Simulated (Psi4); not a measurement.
Run report: CH4ClSi (charge −1), single-point calculation (part 2 of 2)

Continued. System: CH4ClSi, charge −1, multiplicity 3, SMILES C[SiH-]Cl. Method: B3LYP/6-311+G**, UKS (Psi4 1.11). The geometry is that of the parent species in another charge or spin state. The geometry comes from this level: GFN2-xTB.

Geometry of the input (Å):
```
C  -0.5973  0.4545  -0.3244
Si 1.1503  -0.3401  -0.3141
Cl 0.6266  -2.3080  0.7429
H  -0.5079  1.5067  -0.6113
H  -1.1179  0.4154  0.6368
H  -1.2466  -0.0213  -1.0616
H  1.6928  0.2928  0.9317
```

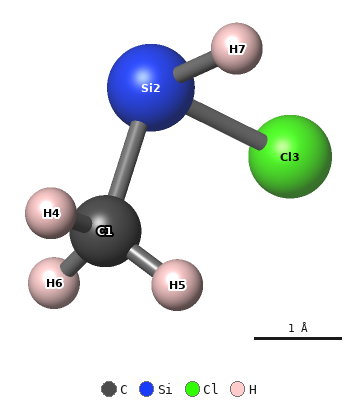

Fig. 1: The structure as given in the input (ball-and-stick view, seen at a tilt; atoms are numbered from 1 in the order of the input).

The program's output, continued:
```
    Nuclear Repulsion Energy =            130.6567047159828974
    One-Electron Energy =               -1357.7051886703222863
    Two-Electron Energy =                 482.1368964314224854
    DFT Exchange-Correlation Energy =     -45.3342426576394644
    Empirical Dispersion Energy =           0.0000000000000000
    VV10 Nonlocal Energy =                  0.0000000000000000
    Total Energy =                       -790.2458301805564815

  UHF NO Occupations:
  HONO-2 :   20  A 1.9995175
  HONO-1 :   21  A 1.0000000
  HONO-0 :   22  A 1.0000000
  LUNO+0 :   23  A 0.0004825
  LUNO+1 :   24  A 0.0002227
  LUNO+2 :   25  A 0.0001103
  LUNO+3 :   26  A 0.0000651

Computation Completed

Properties will be evaluated at   0.000000,   0.000000,   0.000000 [a0]

Properties computed using the SCF density matrix

 Multipole Moments:

 ------------------------------------------------------------------------------------
     Multipole            Electronic (a.u.)      Nuclear  (a.u.)        Total (a.u.)
 ------------------------------------------------------------------------------------

 L = 1.  Multiply by 2.5417464519 to convert [e a0] to [Debye]
 Dipole X            :          2.2742796           -3.3084882           -1.0342086
 Dipole Y            :         -8.3361382            7.1477920           -1.1883463
 Dipole Z            :          1.8531708           -1.2620488            0.5911219
 Magnitude           :                                                    1.6826109

 ------------------------------------------------------------------------------------

	total time  =         24 seconds =       0.40 minutes

Properties will be evaluated at   0.000000,   0.000000,   0.000000 [a0]
OEProp: No title given, name of density matrix used for the following properties is 'SCF alpha density'

 Multipole Moments:

 ------------------------------------------------------------------------------------
     Multipole            Electronic (a.u.)      Nuclear  (a.u.)        Total (a.u.)
 ------------------------------------------------------------------------------------

 L = 1.  Multiply by 2.5417464519 to convert [e a0] to [Debye]
 Dipole X            :          2.2742796           -3.3084882           -1.0342086
 Dipole Y            :         -8.3361382            7.1477920           -1.1883463
 Dipole Z            :          1.8531708           -1.2620488            0.5911219
 Magnitude           :                                                    1.6826109

 ------------------------------------------------------------------------------------

  Mayer Bond Indices:

  Total Bond Index:
  Irrep: 1 Size: 7 x 7

                 1                   2                   3                   4                   5

    1     0.00000000000000    -0.84398382686827    -0.05888313311181     0.98785141217988     0.91300867685469
    2    -0.84398382686827     0.00000000000000     0.26751257581740    -0.04315793344511     0.06795287900607
    3    -0.05888313311181     0.26751257581740     0.00000000000000     0.00796930390616     0.00671438196503
    4     0.98785141217988    -0.04315793344511     0.00796930390616     0.00000000000000    -0.01182992553016
    5     0.91300867685469     0.06795287900607     0.00671438196503    -0.01182992553016     0.00000000000000
    6     0.93735139938789     0.04074196972310     0.00290192165235    -0.00980499108859    -0.00914109412701
    7    -0.00795437518537     0.93689591030293    -0.02519945556375     0.00090830703374    -0.00063018101458

                 6                   7

    1     0.93735139938789    -0.00795437518537
    2     0.04074196972310     0.93689591030293
    3     0.00290192165235    -0.02519945556375
    4    -0.00980499108859     0.00090830703374
    5    -0.00914109412701    -0.00063018101458
    6     0.00000000000000     0.00420351558223
    7     0.00420351558223     0.00000000000000

  Alpha Contribution:
  Irrep: 1 Size: 7 x 7

                 1                   2                   3                   4                   5

    1     0.00000000000000    -1.26365058076366    -0.02829373641735     0.51027355786222     0.43839392339937
    2    -1.26365058076366     0.00000000000000    -0.18765317843891    -0.04216775957663     0.05986152478341
    3    -0.02829373641735    -0.18765317843891     0.00000000000000     0.00306681861749     0.00696979477522
    4     0.51027355786222    -0.04216775957663     0.00306681861749     0.00000000000000    -0.00738345591618
    5     0.43839392339937     0.05986152478341     0.00696979477522    -0.00738345591618     0.00000000000000
    6     0.45762260580564     0.03765241177422     0.00304116469443    -0.00575814080960    -0.00491847528243
    7     0.01104190577195     0.43539966088815    -0.01805742727498     0.00089281090659    -0.00151016860134

                 6                   7

    1     0.45762260580564     0.01104190577195
    2     0.03765241177422     0.43539966088815
    3     0.00304116469443    -0.01805742727498
    4    -0.00575814080960     0.00089281090659
    5    -0.00491847528243    -0.00151016860134
    6     0.00000000000000     0.00152991292922
    7     0.00152991292922     0.00000000000000

  Beta Contribution:
  Irrep: 1 Size: 7 x 7

                 1                   2                   3                   4                   5

    1     0.00000000000000     0.41966675389538    -0.03058939669447     0.47757785431766     0.47461475345532
    2     0.41966675389538     0.00000000000000     0.45516575425631    -0.00099017386849     0.00809135422266
    3    -0.03058939669447     0.45516575425631     0.00000000000000     0.00490248528867    -0.00025541281019
    4     0.47757785431766    -0.00099017386849     0.00490248528867     0.00000000000000    -0.00444646961398
    5     0.47461475345532     0.00809135422266    -0.00025541281019    -0.00444646961398     0.00000000000000
    6     0.47972879358225     0.00308955794887    -0.00013924304208    -0.00404685027899    -0.00422261884458
    7    -0.01899628095732     0.50149624941478    -0.00714202828877     0.00001549612716     0.00087998758676

                 6                   7

    1     0.47972879358225    -0.01899628095732
    2     0.00308955794887     0.50149624941478
    3    -0.00013924304208    -0.00714202828877
    4    -0.00404685027899     0.00001549612716
    5    -0.00422261884458     0.00087998758676
    6     0.00000000000000     0.00267360265301
    7     0.00267360265301     0.00000000000000

  Atomic Valences:

 #  #
 Irrep: 1
      1:    1.927390153256999
      2:    0.425961574536115
      3:    0.201015594665376
      4:    0.931936173055915
      5:    0.966074737154039
      6:    0.966252721129977
      7:    0.908223721155198

  Wiberg Bond Indices using Orthogonal Lowdin Orbitals:

  Total Bond Index:
  Irrep: 1 Size: 7 x 7

                 1                   2                   3                   4                   5

    1     0.00000000000000     1.20952842007159     0.12889020239258     0.96854392682162     0.95483751490454
    2     1.20952842007159     0.00000000000000     1.06052359137971     0.05576201189425     0.06164263808289
    3     0.12889020239258     1.06052359137971     0.00000000000000     0.00955322400816     0.01452088833374
    4     0.96854392682162     0.05576201189425     0.00955322400816     0.00000000000000     0.03622574494681
    5     0.95483751490454     0.06164263808289     0.01452088833374     0.03622574494681     0.00000000000000
    6     0.96783797783309     0.05149422948975     0.00890982666613     0.03730957305491     0.03597775696188
    7     0.06096924165164     0.91198094272475     0.06162606486686     0.00247677267113     0.00393962261777

                 6                   7

    1     0.96783797783309     0.06096924165164
    2     0.05149422948975     0.91198094272475
    3     0.00890982666613     0.06162606486686
    4     0.03730957305491     0.00247677267113
    5     0.03597775696188     0.00393962261777
    6     0.00000000000000     0.00793019435025
    7     0.00793019435025     0.00000000000000

  Alpha Contribution:
  Irrep: 1 Size: 7 x 7

                 1                   2                   3                   4                   5

    1     0.00000000000000     0.67526975235036     0.06284349194023     0.49160910986845     0.48428075635560
    2     0.67526975235036     0.00000000000000     0.46060175423033     0.02713172178591     0.03060391614005
    3     0.06284349194023     0.46060175423033     0.00000000000000     0.00371945885282     0.00734027317817
    4     0.49160910986845     0.02713172178591     0.00371945885282     0.00000000000000     0.01855645532808
    5     0.48428075635560     0.03060391614005     0.00734027317817     0.01855645532808     0.00000000000000
    6     0.48452652282509     0.02782936273775     0.00417114855095     0.01885584954177     0.01799268303213
    7     0.02442664683987     0.47324579784642     0.02734182263461     0.00087870654278     0.00283498664247

                 6                   7

    1     0.48452652282509     0.02442664683987
    2     0.02782936273775     0.47324579784642
    3     0.00417114855095     0.02734182263461
    4     0.01885584954177     0.00087870654278
    5     0.01799268303213     0.00283498664247
    6     0.00000000000000     0.00437113664094
    7     0.00437113664094     0.00000000000000

  Beta Contribution:
  Irrep: 1 Size: 7 x 7

                 1                   2                   3                   4                   5

    1     0.00000000000000     0.53425866772122     0.06604671045235     0.47693481695317     0.47055675854894
    2     0.53425866772122     0.00000000000000     0.59992183714938     0.02863029010835     0.03103872194284
    3     0.06604671045235     0.59992183714938     0.00000000000000     0.00583376515534     0.00718061515557
    4     0.47693481695317     0.02863029010835     0.00583376515534     0.00000000000000     0.01766928961873
    5     0.47055675854894     0.03103872194284     0.00718061515557     0.01766928961873     0.00000000000000
    6     0.48331145500800     0.02366486675200     0.00473867811518     0.01845372351314     0.01798507392975
    7     0.03654259481177     0.43873514487833     0.03428424223225     0.00159806612836     0.00110463597530

                 6                   7

    1     0.48331145500800     0.03654259481177
    2     0.02366486675200     0.43873514487833
    3     0.00473867811518     0.03428424223225
    4     0.01845372351314     0.00159806612836
    5     0.01798507392975     0.00110463597530
    6     0.00000000000000     0.00355905770930
    7     0.00355905770930     0.00000000000000

  Atomic Valences:

 #  #
 Irrep: 1
      1:    4.290607283675062
      2:    3.350931833642949
      3:    1.284023797647191
      4:    1.109871253396897
      5:    1.107144165847618
      6:    1.109459558356011
      7:    1.048922838882396
```

Standard output:
```
Memory set to   1.490 GiB by Python driver.
  Threads set to 1 by Python driver.
total energy -790.24583018 hartree = -21503.68432 eV
CURRENT ENERGY                                   -790.2458301806
CURRENT REFERENCE ENERGY                         -790.2458301806
DD SOLVATION ENERGY                                 0.0000000000
DFT FUNCTIONAL TOTAL ENERGY                      -790.2458301806
DFT TOTAL ENERGY                                 -790.2458301806
DFT VV10 ENERGY                                     0.0000000000
DFT XC ENERGY                                     -45.3342426576
GRID ELECTRONS ALPHA                               22.0000030701
GRID ELECTRONS BETA                                20.0000004861
GRID ELECTRONS TOTAL                               42.0000035562
NUCLEAR REPULSION ENERGY                          130.6567047160
ONE-ELECTRON ENERGY                             -1357.7051886703
PCM POLARIZATION ENERGY                             0.0000000000
PE ENERGY                                           0.0000000000
SCF ITERATION ENERGY                             -790.2458301806
SCF ITERATIONS                                     16.0000000000
SCF TOTAL ENERGY                                 -790.2458301806
TWO-ELECTRON ENERGY                               482.1368964314
XC GRID RADIAL POINTS                              99.0000000000
XC GRID SPHERICAL POINTS                          590.0000000000
XC GRID TOTAL POINTS                           392320.0000000000
```

Summary:

- outcome: converged
- total energy: −790.245830 hartree
- basis functions: 106
- ⟨S²⟩: 2.002
- wall time: 25 s
- peak memory: 0.63 GiB

Also noted for this run: unbound anion.

Hardware: one thread of Intel Xeon Gold 6455B (Sapphire Rapids). The host was shared with other jobs.
